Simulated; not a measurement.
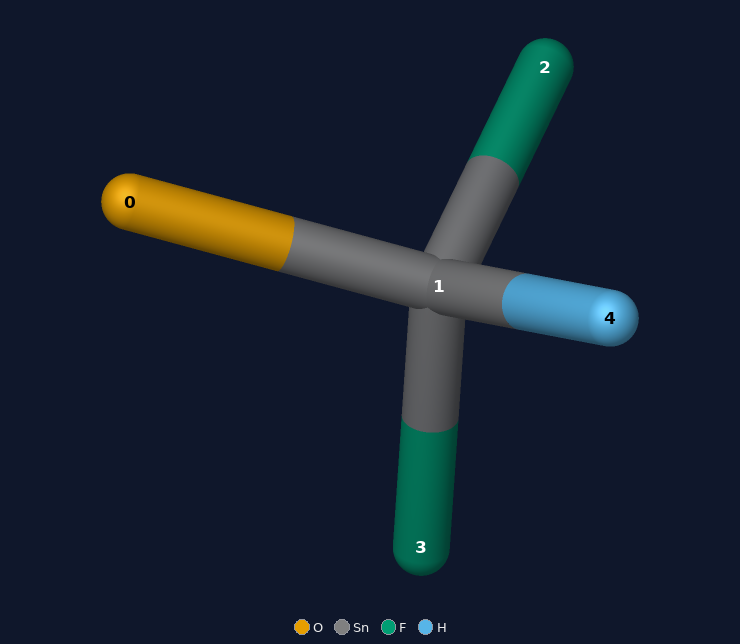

The structure as it stands in the input. Atoms are numbered from 0, in the order of the input.

Input:

```yaml
crystal:
  periodic: [false, false, false]
  atoms:
    - {symbol: O, position_ang: [-0.379185, -0.578586, 1.803903]}
    - {symbol: Sn, position_ang: [0.125346, -0.008276, -0.011289]}
    - {symbol: F, position_ang: [-0.809954, 1.602930, -0.367552]}
    - {symbol: F, position_ang: [-0.674349, -1.231975, -1.219873]}
    - {symbol: H, position_ang: [1.788142, 0.142308, -0.246590]}
basis:
  gaussian: {orbitals: def2-SVP}
magnetization: {spin_polarized: false, initial_magnetization: 1}
hamiltonian: {xc: {name: revPBE}, dispersion: d3bjatm}
md: {timestep: 1 fs, n_steps: 30, ensemble: nvt_nose_hoover, temperature: 1000, initial_velocities: maxwell_boltzmann, seed: 660}
```

Command:

```sh
dft run in.yaml --threads 4 --pin off --events-out ev --progress --plain --max-ram 10444MiB
```

Output (its end):

```
mean field -13319.69958442 eV, -489.4899313109 hartree, gradient 8.1e-8 eV, S^2 0.750000; 5 other end points of the search recorded, 0 dependent functions left out
the calculation of the forces begins
reference -13319.69963096 eV, -489.4899330213 hartree; 25, 24 occupied and 48, 49 virtual orbitals, 788 factors
md step    30: t =    30.00 fs  T =   462.1 K  F+E_penalty+E_count = -13319.85112963 eV  E_kin = 0.179208 eV  conserved = -13319.67518699 eV  (206 SCF iters, 3 dispersion substeps)
Total energy: -13319.85117617 eV, -489.4955022049 hartree
Atom 0 at    -0.295364    -0.851896     1.894603 Å, force     0.132700     0.721272    -1.089074 eV/Å
Atom 1 at     0.104753     0.026788     0.007698 Å, force    -0.450419    -0.766677    -0.774938 eV/Å
Atom 2 at    -0.738064     1.785021    -0.538295 Å, force     0.359813    -1.229236     0.527889 eV/Å
Atom 3 at    -0.691309    -1.409831    -1.240081 Å, force     0.658305     1.406018     1.124574 eV/Å
Atom 4 at     1.847588     0.271102    -0.323243 Å, force    -0.700399    -0.131377     0.211549 eV/Å
Dipole moment:     0.510631     0.127059     0.143498 e Å
```

The run converged.

Timing: the run behind this (5 atoms in its input) needed 2 min of wall time on 4 threads of Arm Neoverse N1. The host was shared with other jobs. The program was a development build.
